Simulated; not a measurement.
Input

```
crystal:
  lattice:
    - [3.2945171183, 0.0, 0.0]
    - [-1.6472585592, 2.8531355176, 0.0]
    - [0.0, 0.0, 17.5]
  atoms:
    - { symbol: Mg, position: [0.3333333333, 0.6666666667, 0.2571428571] }
    - { symbol: O, position: [0.6666666667, 0.3333333333, 0.2571428571] }
    - { symbol: Mg, position: [0.5, 1.3333333333, 0.5057142857] }
    - { symbol: O, position: [0.8333333333, 1.0, 0.5057142857] }
basis:
  ecutwfc: 420
kpoints:
  mp_grid: { grid: [9, 9, 1] }
hamiltonian:
  xc: pbe
  pseudopotentials: { kind: paw, paw: { folder: soft_1 } }
  dispersion: d3bj
scf:
  occupations: { method: gaussian, width: 0.05 }
output:
  forces: true
  eigenvalues: true
  write_density: true
  write_potential: true
  elf: true
  volumetric_format: npy
efield:
  axis: 3
  dipole_correction: true
  ramp_width: 0.04
```

Command:

```sh
dft run input.yaml --threads 1 --pin off --max-ram 3072MiB --backend cpu --events-out ev --progress --plain --runs-dir out
```

A point of a scan over the structure, not its minimum; PAW files of the earlier set (soft_1).

Theory: DFT PBE+D3(BJ), scalar-relativistic, plane waves, PAW.

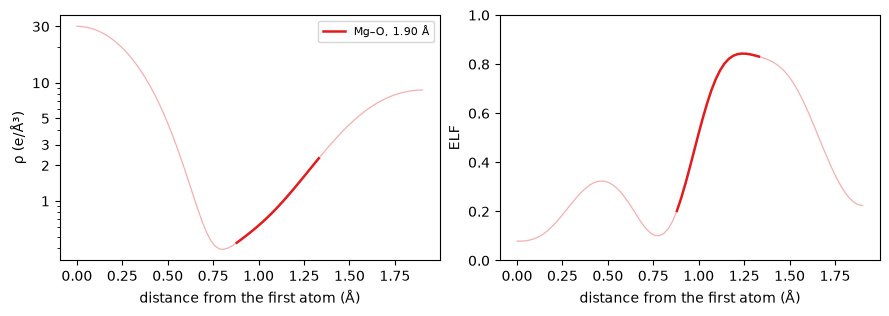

MgO (slab). Valence pseudo-density and ELF along straight lines between neighbouring atoms. Thin, pale parts lie inside the atomic spheres.

In a PAW calculation such maps are meaningful between the atoms, not at the nuclei.

What can be read from the curves?

Mg–O (1.90 Å): ρ at the midpoint is about 0.54 e/Å³; the ELF peaks at about 0.85 in the valence shell of O, 0.7 Å from its nucleus, and is about 0.40 at the midpoint (a closed-shell, largely ionic contact).

The PBE+D3(BJ) single point behind this (4 atoms in its input) took 16 s of wall time on one thread of Arm Neoverse V1, with a peak memory of 0.39 GiB. The host was shared with other jobs. The program was a development build.
